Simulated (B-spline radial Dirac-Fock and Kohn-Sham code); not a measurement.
Berkelium (Z = 97). Method: a Dirac–Hartree–Slater potential of the neutral atom, no hole, surface-current nucleus (computed with a radial B-spline solver).

What should this plot look like? Internal conversion coefficients by shell for electric multipoles at a transition energy of 145 keV (K and L shells).

The shells shown sum to 0.213 (E1), 2.92 (E2), 47.8 (E3), 491 (E4), 4110 (E5). The largest bar is K for E1, L2 for E2, L2 for E3, L2 for E4, L2 for E5.

Here it is:

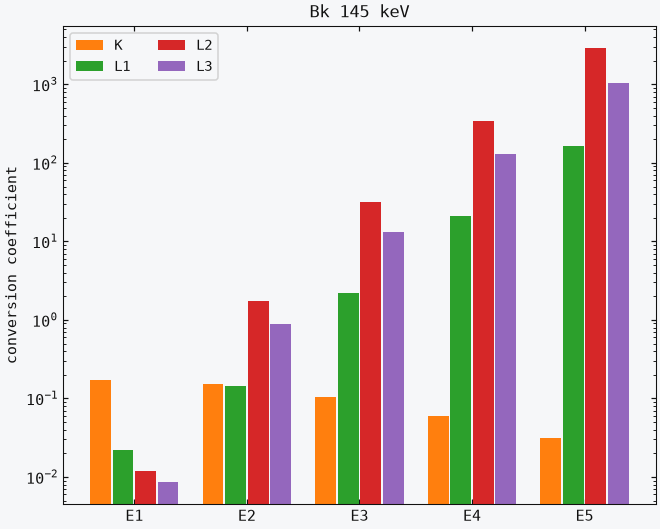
